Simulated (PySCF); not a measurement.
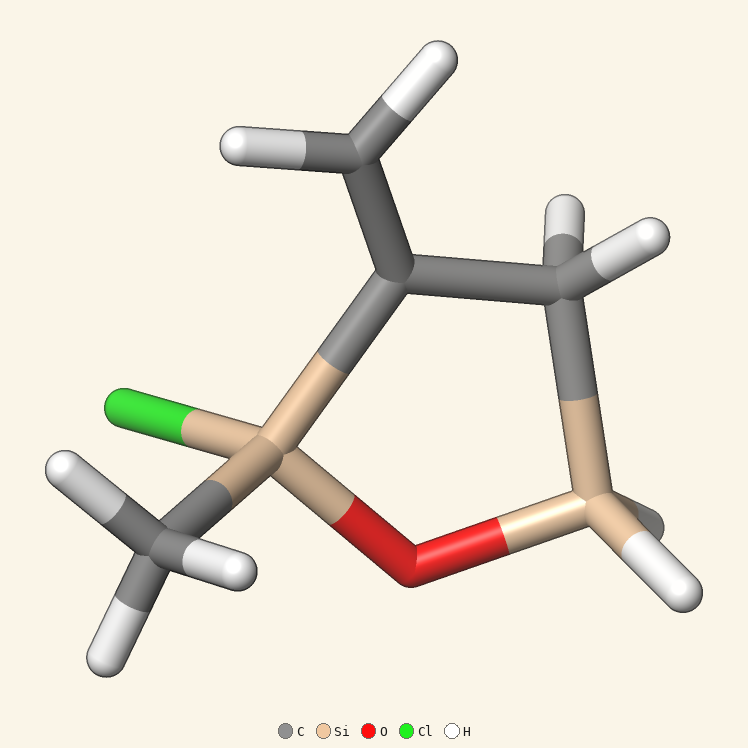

Computed geometry: GFN2-xTB optimisation. No frequency run is at hand to confirm it as a minimum. Properties computed with ωB97X-D/def2-SVPD, gas phase (PySCF 2.14.0). Excitations: vertical, linear response.

> Estimate the HOMO–LUMO gap.

10.63 eV.

> What is the HOMO energy (Kohn–Sham orbital)?

−9.51 eV.

> What is the brightest of the 8 lowest singlets?

6.61 eV.

> Give the lowest vertical singlet excitation at this level.

6.35 eV.

The geometry is semi-empirical. Around Si such bond lengths and angles can be off by a tenth of an ångström or more and by several degrees, and values that hang on the shape move with them.

The TDDFT wB97X-D/def2-SVPD run behind this (17 atoms in its input) needed 79 s of wall time on one thread of Arm Neoverse V2, with a peak memory of 1.1 GiB. The host was shared with other jobs.
